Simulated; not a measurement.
# Pair distributions of amorphous Ag₁₉Ge₂₇Se₈₁

Amorphous Ag₁₉Ge₂₇Se₈₁ at 4.54 g/cm³. 127 atoms were held at 1600 K for 1.5 ps with the machine-learned potential MACE-MP-0b2 and cooled to 300 K within 9.9 ps, a quench that leaves the atoms little time to order. After that cell and atoms were relaxed with PBE, which took the density from 5.03 to 4.54 g/cm³. g(r) compares the number of pairs at each distance with that of a uniform spread of atoms, here smoothed by 0.09 Å.

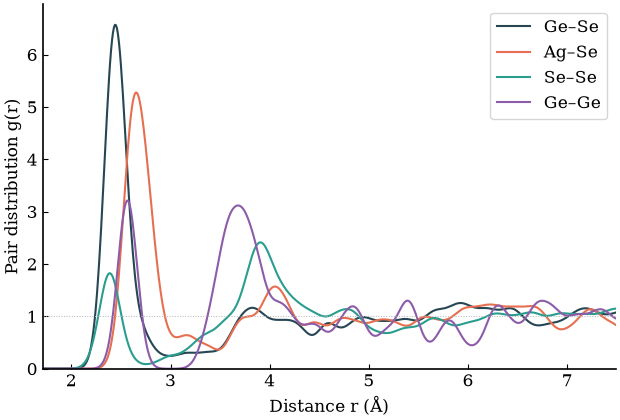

**Whose first peak comes first?** Se–Se, at 2.39 Å.

**How many Se neighbours has a Ge atom, and does the number depend on a cutoff?** g(r) of Ge–Se peaks at 2.4 Å. Counted to 3.0 Å, a Ge atom has 3.3 Se neighbours on average, and 0.1 Å less makes that 3.2.

Values given without a source come from calculations.

The run (cell relaxation, PBE, Ag19Ge27Se81, 127 atoms, k-mesh 1×1×1, cutoff 420 eV) took 40 min on 16 threads of Arm Neoverse V1, shared host.
